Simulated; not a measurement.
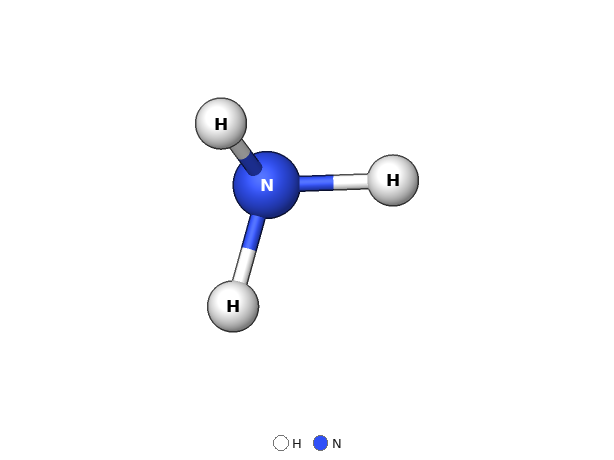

Harmonic vibrations computed with RKS PBE0-D4/def2-TZVP at a stationary point of the same level.

Q: Minimum or transition state?

A: A minimum: no imaginary frequency, and the lowest mode lies at 1031 cm⁻¹.

Q: List the wavenumbers.

A: 6 modes: 1031, 1670, 1670, 3502, 3631, 3631 cm⁻¹.

Time and hardware: the PBE0-D4/def2-TZVP vibrational analysis behind this (4 atoms in its input) needed 2.5 s (wall time) on 4 threads of Arm Neoverse V1. The host was shared, so the time is rough. The program was a development build.
